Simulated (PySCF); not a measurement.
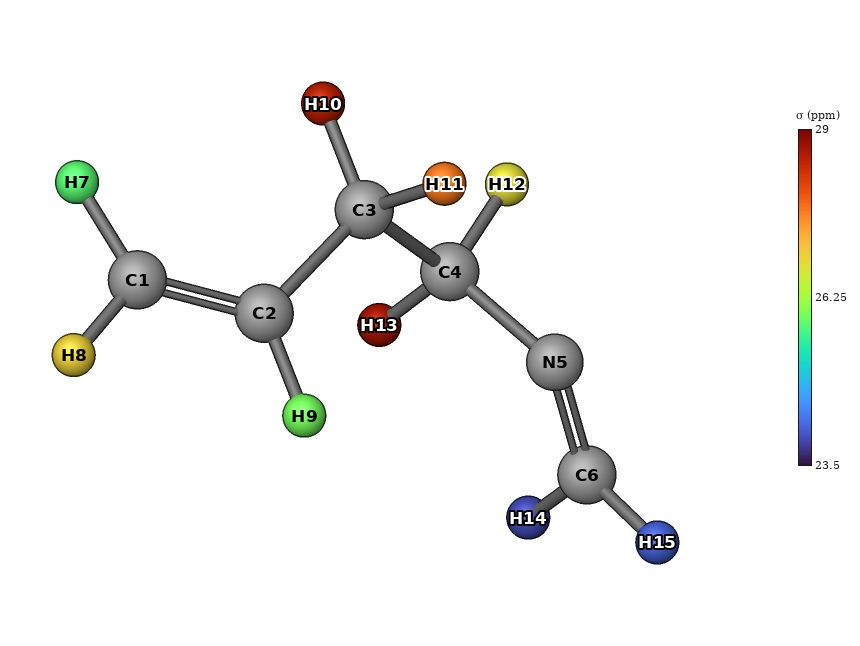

Atoms are coloured by their isotropic NMR shieldings (H only, the others grey). Geometry: a frame of a GFN2-xTB molecular-dynamics simulation, not a minimum. Level of theory: GIAO PBE0/pcSseg-1 NMR shielding, non-relativistic, gas phase (PySCF 2.14.0).

List the isotropic NMR shieldings of the H atoms.

```tsv
atom	σ (ppm)
H7	25.80
H8	26.93
H9	25.97
H10	28.52
H11	27.65
H12	26.79
H13	28.68
H14	23.97
H15	24.14
```

Cost: the PBE0/pcSseg-1 NMR shielding run behind this (15 atoms in its input) took 40 s (wall time) on one thread (processor not recorded).
